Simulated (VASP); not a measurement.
# GaS monolayer and its bilayer, part 2 of 9

What are the lattice, gap and band positions of GaS monolayer, and what does a second sheet change?

VASP 6.6.1, plane waves and PAW; the level of theory is named at each step.

So far: Set-up; Relaxing the monolayer.

## Step 2: Relaxing the monolayer (continued)

Level of this step: r2SCAN with rVV10; plane waves and PAW (Ga, S) (VASP).

OUTCAR, selected parts (step 2):

```text
ion  position               nearest neighbor table
   1  0.333  0.667  0.444-   3 2.37   3 2.37   3 2.37   2 2.47
   2  0.333  0.667  0.556-   4 2.37   4 2.37   4 2.37   1 2.47
   3  0.667  0.333  0.394-   1 2.37   1 2.37   1 2.37
   4  0.667  0.333  0.606-   2 2.37   2 2.37   2 2.37

  LATTYP: Found a hexagonal cell.
 ALAT       =     3.6400000000
 C/A-ratio  =     6.0439560440

 Subroutine GETGRP returns: Found 12 space group operations
 (whereof 12 operations were pure point group operations)

The static configuration has the point symmetry D_3h.

 Found     19 irreducible k-points:

   k-points           NKPTS =     19   k-points in BZ     NKDIM =     19   number of bands    NBANDS=     15

   dimension x,y,z NGX =    18 NGY =   18 NGZ =  108
   dimension x,y,z NGXF=    36 NGYF=   36 NGZF=  216

   ENCUT  =  350.0 eV  25.72 Ry    5.07 a.u.   5.55  5.55 33.56*2*pi/ulx,y,z

   NELECT =      18.0000    total number of electrons

 k-points in reciprocal lattice and weights: Automatic mesh
   0.00000000  0.00000000  0.00000000       0.007
   0.08333333 -0.00000000  0.00000000       0.042
   0.16666667  0.00000000  0.00000000       0.042
   0.25000000  0.00000000  0.00000000       0.042
   0.33333333  0.00000000  0.00000000       0.042
   0.41666667  0.00000000  0.00000000       0.042
   0.50000000  0.00000000  0.00000000       0.021
   0.08333333  0.08333333  0.00000000       0.042
   0.16666667  0.08333333  0.00000000       0.083
[...]
0.33333333  0.25000000  0.00000000       0.083
   0.33333333  0.33333333  0.00000000       0.014

 dipolmoment           0.000000      0.000000      0.000000 electrons x Angstroem

 average (electrostatic) potential at core
       1 -23.5035       2 -23.5035       3 -97.2539       4 -97.2539

 E-fermi :  -3.4716

 k-point     1 :       0.0000    0.0000    0.0000
  band No.  band energies     occupation
    ...
      5      -4.5249      2.00000
      6      -4.5249      2.00000
      7      -4.4224      2.00000
      8      -4.4224      2.00000
      9      -3.7010      2.00000
     10      -0.4017      0.00000
     11       0.6341      0.00000
     12       2.1714      0.00000
     13       2.1714      0.00000
     14       2.8238      0.00000
    ...

 k-point     2 :       0.0833   -0.0000    0.0000
  band No.  band energies     occupation
    ...
      5      -5.0389      2.00000
      6      -4.9089      2.00000
      7      -4.6421      2.00000
      8      -4.5266      2.00000
      9      -3.6371      2.00000
     10      -0.0106      0.00000
     11       1.0012      0.00000
     12       1.8540      0.00000
     13       2.3141      0.00000
     14       2.8921      0.00000
    ...

 k-point     3 :       0.1667    0.0000    0.0000
  band No.  band energies     occupation
    ...
      5      -6.0487      2.00000
      6      -5.7688      2.00000
      7      -4.9349      2.00000
      8      -4.7897      2.00000
      9      -3.6068      2.00000
     10       0.5229      0.00000
     11       0.7022      0.00000
     12       2.2477      0.00000
     13       2.6129      0.00000
     14       2.7298      0.00000
    ...

  Total        0.0017703      0.0017703     -0.0293313      0.0000000     -0.0000000     -0.0000000
  in kB        0.0115987      0.0115987     -0.1921723      0.0000000     -0.0000000     -0.0000000
  external PRESSURE =      -0.0563250 kB  Pullay stress =       0.0000000 kB

  energy-cutoff  :      350.00
  volume of cell :      244.54
      direct lattice vectors                 reciprocal lattice vectors
     3.582602690  0.000000000  0.000000000     0.279126681  0.161153865  0.000000000
    -1.791301345  3.102624941  0.000000000     0.000000000  0.322307729  0.000000000
     0.000000000  0.000000000 22.000000000     0.000000000  0.000000000  0.045454545

 POSITION                                       TOTAL-FORCE (eV/Angst)
 -----------------------------------------------------------------------------------
     -0.00000      2.06842      9.78197        -0.000000     -0.000000     -0.004927
     -0.00000      2.06842     12.21803        -0.000000     -0.000000      0.004927
      1.79130      1.03421      8.69848         0.000000      0.000000      0.001690
      1.79130      1.03421     13.30152         0.000000     -0.000000     -0.001690
 -----------------------------------------------------------------------------------
    total drift:                               -0.000006      0.000003      0.000000

  FREE ENERGIE OF THE ION-ELECTRON SYSTEM (eV)
  ---------------------------------------------------
  free  energy   TOTEN  =       -41.4201483042 eV

  energy  without entropy=      -41.4201483041  energy(sigma->0) =      -41.42014830

 reached required accuracy - stopping structural energy minimisation

 vacuum level on the upper side and lower side of the slab         2.977         2.977

 total charge
# of ion       s       p       d       tot
------------------------------------------
    1        1.076   1.201   0.178   2.455
    2        1.076   1.201   0.178   2.455
    3        1.335   2.401   0.000   3.736
    4        1.335   2.401   0.000   3.736
--------------------------------------------------
tot          4.822   7.204   0.355  12.381

[... 3 further parts left out ...]
```

CONTCAR:

```
GaS
   1.00000000000000
     3.5826026901346903    0.0000000000000000    0.0000000000000000
    -1.7913013450673452    3.1026249413465870    0.0000000000000000
     0.0000000000000000    0.0000000000000000   22.0000000000000000
  Ga              S
     2     2
Direct
     0.3333333332999970    0.6666666667000030    0.4446350953991889
     0.3333333332999970    0.6666666667000030    0.5553649046008108
     0.6666666667000030    0.3333333332999970    0.3953855114591818
     0.6666666667000030    0.3333333332999970    0.6046144885408183
```

The gap is read on the k-mesh alone, so it is an upper bound where the band edges lie off the mesh. The PAW data sets were made with PBE, which is usual practice but a small mismatch for other functionals. The data set Ga keeps the semicore shell frozen, which is cheaper and a little less accurate. The run keeps the 12 symmetry operations of its start, so it cannot find a distortion of lower symmetry.

Step by step:

| step | energy less that of the first step (eV) | largest force (eV/Å) | pressure (GPa) | volume (Å³) |
| --- | --- | --- | --- | --- |
| 1 | 0.0000 | 0.3261 | -1.05 | 252.44 |
| 2 | -0.0286 | 0.3727 | 0.06 | 243.67 |
| 3 | -0.0302 | 0.2812 | -0.16 | 245.29 |
| 4 | -0.0343 | 0.0984 | -0.09 | 244.26 |
| 5 | -0.0347 | 0.0552 | -0.06 | 243.81 |
| 6 | -0.0347 | 0.0594 | -0.06 | 243.75 |
| 7 | -0.0350 | 0.0469 | -0.04 | 243.85 |
| 8 | -0.0355 | 0.0106 | 0.01 | 244.13 |
| 9 | -0.0356 | 0.0114 | 0.03 | 244.24 |
| 10 | -0.0355 | 0.0365 | -0.06 | 245.06 |
| 11 | -0.0356 | 0.0049 | -0.01 | 244.54 |

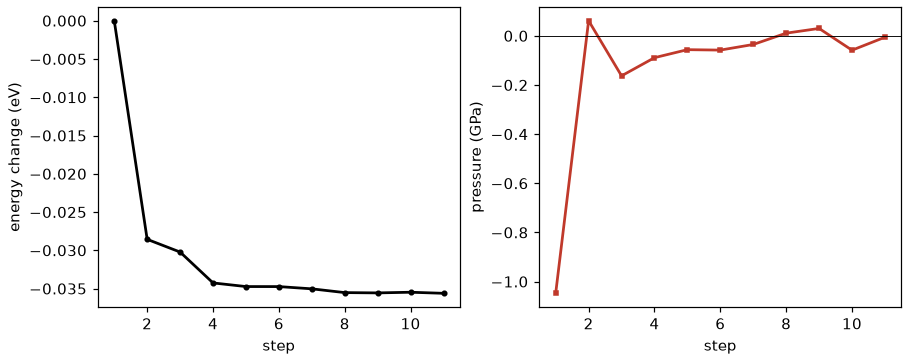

Energy and pressure along the relaxation.

| cell as run | before | after | change |
| --- | --- | --- | --- |
| a (Å) | 3.640 | 3.583 | -1.6 % |
| b (Å) | 3.640 | 3.583 | -1.6 % |

The atoms that moved most (Å, along periodic axes as changes of fractional coordinates times the final cell, across vacuum about the mean position):

| atom | dx | dy | dz | length |
| --- | --- | --- | --- | --- |
| S4 | 0.000 | 0.000 | -0.023 | 0.023 |
| S3 | 0.000 | 0.000 | 0.023 | 0.023 |
| Ga1 | 0.000 | 0.000 | 0.017 | 0.017 |
| Ga2 | 0.000 | 0.000 | -0.017 | 0.017 |

Final coordinates:

```xyz
4
Lattice="3.5826 0.0000 0.0000 -1.7913 3.1026 0.0000 0.0000 0.0000 22.0000" Properties=species:S:1:pos:R:3
Ga    0.0000    2.0684    9.7820
Ga    0.0000    2.0684   12.2180
S     1.7913    1.0342    8.6985
S     1.7913    1.0342   13.3015
```

Numbers from this step:

```yaml
electronic_cycles: 88
electrons: 18
free_energy_toten: -41.42 eV
fermi_energy: -3.472 eV
metallic: no
dipole_moment: 0, 0, 0 e·Å
gap_on_the_k_mesh: 2.828 eV
least_direct_gap_on_the_k_mesh: 3.299 eV
```

The run ended after 11 ionic steps, 0.036 eV below its first step, once forces and stress met EDIFFG = -0.015.

## Step 3: A second relaxation

The plane waves were chosen for the start cell, so the relaxation is repeated from its end.

File INCAR:

```
SYSTEM = GaS
PREC = Normal
ENCUT = 350
EDIFF = 1E-06
NELM = 120
ISMEAR = 0
SIGMA = 0.03
LREAL = .FALSE.
ALGO = Normal
METAGGA = R2SCAN
LUSE_VDW = .TRUE.
IVDW_NL = 2
BPARAM = 11.95
CPARAM = 0.0093
LASPH = .TRUE.
NBANDS = 15
LORBIT = 11
LWAVE = .FALSE.
LCHARG = .FALSE.
KPAR = 4
IBRION = 2
NSW = 30
ISIF = 3
EDIFFG = -0.015
POTIM = 0.4
IDIPOL = 3
LDIPOL = .TRUE.
DIPOL = 0.5 0.5 0.5
LATTICE_CONSTRAINTS = .TRUE. .TRUE. .FALSE.
```

File POSCAR:

```
GaS
1.0
    3.5826026901      0.0000000000      0.0000000000
   -1.7913013451      3.1026249413      0.0000000000
    0.0000000000      0.0000000000     22.0000000000
Ga S
2 2
Direct
    0.3333333333      0.6666666667      0.4446350954
    0.3333333333      0.6666666667      0.5553649046
    0.6666666667      0.3333333333      0.3953855115
    0.6666666667      0.3333333333      0.6046144885
```

File KPOINTS:

```
Automatic mesh
0
Gamma
12 12 1
0 0 0
```

The projector-augmented-wave data sets are Ga and S (PBE family, release 64).

The run is started by

```bash
> mpirun -np 4 vasp_std
```

Output:

```text
[banner, memory and clock lines left out]
running    4 mpi-ranks, on    1 nodes
 distrk:  each k-point on    1 cores,    4 groups
 distr:  one band on    1 cores,    1 groups

 POSCAR found type information on POSCAR GaS
 POSCAR found :  2 types and       4 ions
 [... a notice as in an earlier step ...]

 [... a notice as in an earlier step ...]

 LDA part: xc-table for (None), standard interpolation
 POSCAR, INCAR and KPOINTS ok, starting setup
 FFT: planning ... GRIDC
 FFT: planning ... GRID_SOFT
 FFT: planning ... GRID
 WAVECAR not read
 entering main loop
       N       E                     dE             d eps       ncg     rms          rms(c)
Total rVV10 correction in eV:      0.5347773    23.5777878
Total rVV10 correction in eV:      0.5347773    23.5777878
Total rVV10 correction in eV:      0.5347773    23.5777878
Total rVV10 correction in eV:      0.5347773    23.5777878
DAV:   1     0.821438616459E+02    0.82144E+02   -0.49568E+03   570   0.637E+02
DAV:   2    -0.309313807836E+02   -0.11308E+03   -0.10769E+03   851   0.143E+02
DAV:   3    -0.441271691772E+02   -0.13196E+02   -0.13076E+02   766   0.584E+01
DAV:   4    -0.444517796215E+02   -0.32461E+00   -0.32402E+00   775   0.111E+01
DAV:   5    -0.444603397967E+02   -0.85602E-02   -0.85595E-02   809   0.180E+00    0.954E+00
Total rVV10 correction in eV:      0.5464314    23.5780711
Total rVV10 correction in eV:      0.5464314    23.5780711
Total rVV10 correction in eV:      0.5464314    23.5780711
Total rVV10 correction in eV:      0.5464314    23.5780711
DAV:   6    -0.414102530124E+02    0.30501E+01   -0.10915E+00   710   0.671E+00    0.753E+00
Total rVV10 correction in eV:      0.5655724    23.5789577
Total rVV10 correction in eV:      0.5655724    23.5789577
Total rVV10 correction in eV:      0.5655724    23.5789577
Total rVV10 correction in eV:      0.5655724    23.5789577
DAV:   7    -0.414313145931E+02   -0.21062E-01   -0.53975E-01   780   0.413E+00    0.106E+00
Total rVV10 correction in eV:      0.5622001    23.5787435
Total rVV10 correction in eV:      0.5622001    23.5787435
Total rVV10 correction in eV:      0.5622001    23.5787435
Total rVV10 correction in eV:      0.5622001    23.5787435
DAV:   8    -0.414151376321E+02    0.16177E-01   -0.65265E-02   682   0.153E+00    0.980E-01
Total rVV10 correction in eV:      0.5642236    23.5787150
Total rVV10 correction in eV:      0.5642236    23.5787150
Total rVV10 correction in eV:      0.5642236    23.5787150
Total rVV10 correction in eV:      0.5642236    23.5787150
DAV:   9    -0.414174388509E+02   -0.23012E-02   -0.53663E-03   738   0.464E-01    0.191E-01
Total rVV10 correction in eV:      0.5655864    23.5786017
Total rVV10 correction in eV:      0.5655864    23.5786017
Total rVV10 correction in eV:      0.5655864    23.5786017
Total rVV10 correction in eV:      0.5655864    23.5786017
DAV:  10    -0.414183174815E+02   -0.87863E-03   -0.58533E-04   682   0.181E-01    0.615E-02
Total rVV10 correction in eV:      0.5661919    23.5784523
Total rVV10 correction in eV:      0.5661919    23.5784523
Total rVV10 correction in eV:      0.5661919    23.5784523
Total rVV10 correction in eV:      0.5661919    23.5784523
DAV:  11    -0.414190268558E+02   -0.70937E-03   -0.29135E-04   689   0.112E-01    0.534E-02
Total rVV10 correction in eV:      0.5667078    23.5783650
Total rVV10 correction in eV:      0.5667078    23.5783650
Total rVV10 correction in eV:      0.5667078    23.5783650
Total rVV10 correction in eV:      0.5667078    23.5783650
DAV:  12    -0.414192597720E+02   -0.23292E-03   -0.56034E-05   738   0.534E-02    0.308E-02
Total rVV10 correction in eV:      0.5672770    23.5781333
Total rVV10 correction in eV:      0.5672770    23.5781333
Total rVV10 correction in eV:      0.5672770    23.5781333
Total rVV10 correction in eV:      0.5672770    23.5781333
DAV:  13    -0.414195549191E+02   -0.29515E-03   -0.10346E-04   682   0.603E-02    0.226E-02
Total rVV10 correction in eV:      0.5674315    23.5780264
Total rVV10 correction in eV:      0.5674315    23.5780264
Total rVV10 correction in eV:      0.5674315    23.5780264
Total rVV10 correction in eV:      0.5674315    23.5780264
DAV:  14    -0.414196963793E+02   -0.14146E-03   -0.12834E-05   759   0.234E-02    0.866E-03
Total rVV10 correction in eV:      0.5676795    23.5778597
Total rVV10 correction in eV:      0.5676795    23.5778597
Total rVV10 correction in eV:      0.5676795    23.5778597
Total rVV10 correction in eV:      0.5676795    23.5778597
DAV:  15    -0.414198971153E+02   -0.20074E-03   -0.34119E-05   717   0.302E-02    0.664E-03
Total rVV10 correction in eV:      0.5677256    23.5777994
Total rVV10 correction in eV:      0.5677256    23.5777994
Total rVV10 correction in eV:      0.5677256    23.5777994
Total rVV10 correction in eV:      0.5677256    23.5777994
DAV:  16    -0.414199636030E+02   -0.66488E-04   -0.11038E-05   731   0.164E-02    0.601E-03
Total rVV10 correction in eV:      0.5677371    23.5777893
Total rVV10 correction in eV:      0.5677371    23.5777893
Total rVV10 correction in eV:      0.5677371    23.5777893
Total rVV10 correction in eV:      0.5677371    23.5777893
DAV:  17    -0.414199805498E+02   -0.16947E-04   -0.59697E-06   686   0.134E-02    0.390E-03
Total rVV10 correction in eV:      0.5677189    23.5777946
Total rVV10 correction in eV:      0.5677189    23.5777946
Total rVV10 correction in eV:      0.5677189    23.5777946
Total rVV10 correction in eV:      0.5677189    23.5777946
DAV:  18    -0.414199910859E+02   -0.10536E-04   -0.59024E-06   643   0.119E-02    0.167E-03
Total rVV10 correction in eV:      0.5677115    23.5778021
Total rVV10 correction in eV:      0.5677115    23.5778021
Total rVV10 correction in eV:      0.5677115    23.5778021
Total rVV10 correction in eV:      0.5677115    23.5778021
DAV:  19    -0.414199979802E+02   -0.68943E-05   -0.68370E-07   614   0.659E-03    0.171E-03
Total rVV10 correction in eV:      0.5677088    23.5778135
Total rVV10 correction in eV:      0.5677088    23.5778135
Total rVV10 correction in eV:      0.5677088    23.5778135
Total rVV10 correction in eV:      0.5677088    23.5778135
Total rVV10 correction in eV:      0.5677088    23.5778084
Total rVV10 correction in eV:      0.5677088    23.5778084
Total rVV10 correction in eV:      0.5677088    23.5778084
Total rVV10 correction in eV:      0.5677088    23.5778084
DAV:  21    -0.414200035293E+02   -0.29363E-05   -0.22027E-07   558   0.375E-03    0.455E-04
Total rVV10 correction in eV:      0.5677079    23.5778077
Total rVV10 correction in eV:      0.5677079    23.5778077
Total rVV10 correction in eV:      0.5677079    23.5778077
Total rVV10 correction in eV:      0.5677079    23.5778077
DAV:  22    -0.414200043266E+02   -0.79726E-06   -0.11920E-07   509   0.334E-03
Total rVV10 correction in eV:      0.5677085    23.5778049
Total rVV10 correction in eV:      0.5677085    23.5778049
Total rVV10 correction in eV:      0.5677085    23.5778049
Total rVV10 correction in eV:      0.5677085    23.5778049
Total rVV10 correction in eV:      0.5677080    23.5778067
Total rVV10 correction in eV:      0.5677080    23.5778067
Total rVV10 correction in eV:      0.5677080    23.5778067
Total rVV10 correction in eV:      0.5677080    23.5778067
   1 F= -.41420004E+02 E0= -.41420004E+02  d E =-.414200E+02
 curvature:   0.00 expect dE= 0.000E+00 dE for cont linesearch  0.000E+00
 trial: gam= 0.00000 g(F)=  0.339E-05 g(S)=  0.101E-05 ort = 0.000E+00 (trialstep = 0.100E+01)
 search vector abs. value=  0.439E-05
 reached required accuracy - stopping structural energy minimisation
```

Wall time 52 s (4 MPI ranks of Intel Xeon 6975P-C (Granite Rapids), shared host); peak memory 1.2 GiB.

Parts of OUTCAR (step 3):

```text
  LATTYP: Found a hexagonal cell.
 ALAT       =     3.5826026901
 C/A-ratio  =     6.1407869929

The static configuration has the point symmetry D_3h.

 Found     19 irreducible k-points:

   dimension x,y,z NGX =    16 NGY =   16 NGZ =  108
   dimension x,y,z NGXF=    32 NGYF=   32 NGZF=  216

   ENCUT  =  350.0 eV  25.72 Ry    5.07 a.u.   5.46  5.46 33.56*2*pi/ulx,y,z

   NELECT =      18.0000    total number of electrons

 E-fermi :  -3.4703

 k-point     1 :       0.0000    0.0000    0.0000
  band No.  band energies     occupation
    ...
      5      -4.5242      2.00000
      6      -4.5242      2.00000
      7      -4.4217      2.00000
      8      -4.4217      2.00000
      9      -3.7008      2.00000
     10      -0.4011      0.00000
     11       0.6351      0.00000
     12       2.1723      0.00000
     13       2.1723      0.00000
     14       2.8235      0.00000
    ...

 k-point     2 :       0.0833   -0.0000    0.0000
  band No.  band energies     occupation
    ...
      5      -5.0383      2.00000
      6      -4.9082      2.00000
      7      -4.6414      2.00000
      8      -4.5259      2.00000
      9      -3.6369      2.00000
     10      -0.0099      0.00000
     11       1.0020      0.00000
     12       1.8548      0.00000
     13       2.3149      0.00000
     14       2.8975      0.00000
    ...

  Total        0.0072191      0.0072191     -0.0311478     -0.0000000     -0.0000000     -0.0000000
  in kB        0.0472978      0.0472978     -0.2040736     -0.0000000     -0.0000000     -0.0000000
  external PRESSURE =      -0.0364926 kB  Pullay stress =       0.0000000 kB

 POSITION                                       TOTAL-FORCE (eV/Angst)
 -----------------------------------------------------------------------------------
     -0.00000      2.06842      9.78197         0.000000      0.000000     -0.005798
     -0.00000      2.06842     12.21803         0.000000      0.000000      0.005798
      1.79130      1.03421      8.69848        -0.000000     -0.000000      0.003207
      1.79130      1.03421     13.30152        -0.000000     -0.000000     -0.003207
 -----------------------------------------------------------------------------------
    total drift:                                0.000010     -0.000006      0.000000

  FREE ENERGIE OF THE ION-ELECTRON SYSTEM (eV)
  ---------------------------------------------------
  free  energy   TOTEN  =       -41.4200043266 eV

  energy  without entropy=      -41.4200043266  energy(sigma->0) =      -41.42000433

 vacuum level on the upper side and lower side of the slab         2.959         2.959

[... 6 parts as in an earlier step ...]

[... 7 further parts left out ...]
```

CONTCAR:

```
GaS
   1.00000000000000
     3.5826026900999999    0.0000000000000000    0.0000000000000000
    -1.7913013450999999    3.1026249413000002    0.0000000000000000
     0.0000000000000000    0.0000000000000000   22.0000000000000000
  Ga              S
     2     2
Direct
     0.3333333332999970    0.6666666667000030    0.4446350954000025
     0.3333333332999970    0.6666666667000030    0.5553649045999975
     0.6666666667000030    0.3333333332999970    0.3953855115000025
     0.6666666667000030    0.3333333332999970    0.6046144884999975
```

Little changed from the start: no atom moved by 0.005 Å and no cell edge by 0.1 %.

This step gave:

| Item | Value |
| --- | --- |
| electronic cycles | 22 |
| Fermi energy | -3.470 eV |
| gap on the k-mesh | 2.829 eV |
| least direct gap on the k-mesh | 3.300 eV |

The start already met the threshold, so nothing moved.

(Continued in part 3 of 9.)

[Lines on the potential files, build, host, timing and source positions are cut from VASP's logs without a mark.]

[Logs are printed without paths, hosts, clocks, repeated set-up lines and the standing remarks that a program may print on its own settings, such as how far it seeks lower states.]

[Hosts, paths, dates, database ids (printed as entryN), source tags and the programs' standing remarks are cut or masked in the printed files.]

[Runs that stopped without an error message from VASP are left out.]

[In band tables of VASP the shares of atoms and orbitals are scaled to a sum of 1 inside the atoms' spheres.]
